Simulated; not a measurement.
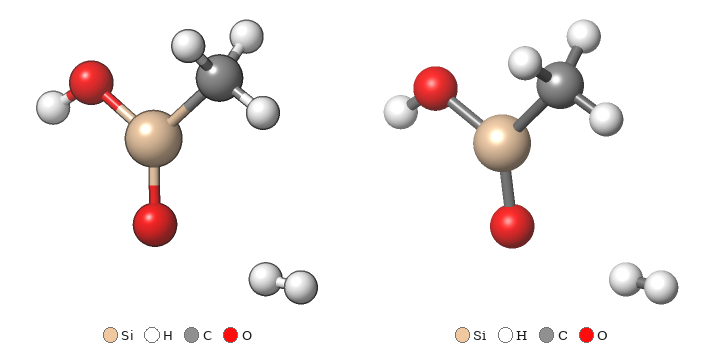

The same structure drawn twice, from different directions.

The geometry was computed by an optimisation with PBE0-D4/def2-TZVP.

Description:

It has 10 atoms: 1 carbon, 6 hydrogen, 2 oxygen and 1 silicon (CH₆O₂Si). Judged by distances it falls into 2 fragments: CH4O2Si, H2. Coordination: 1 Si trigonal planar; 1 C tetrahedral; 1 O bent.

Cost: the PBE0-D4/def2-TZVP run behind this (10 atoms in its input) took 69 s (wall time) on 4 threads of Arm Neoverse V2. The host was shared, and the program was a development build.
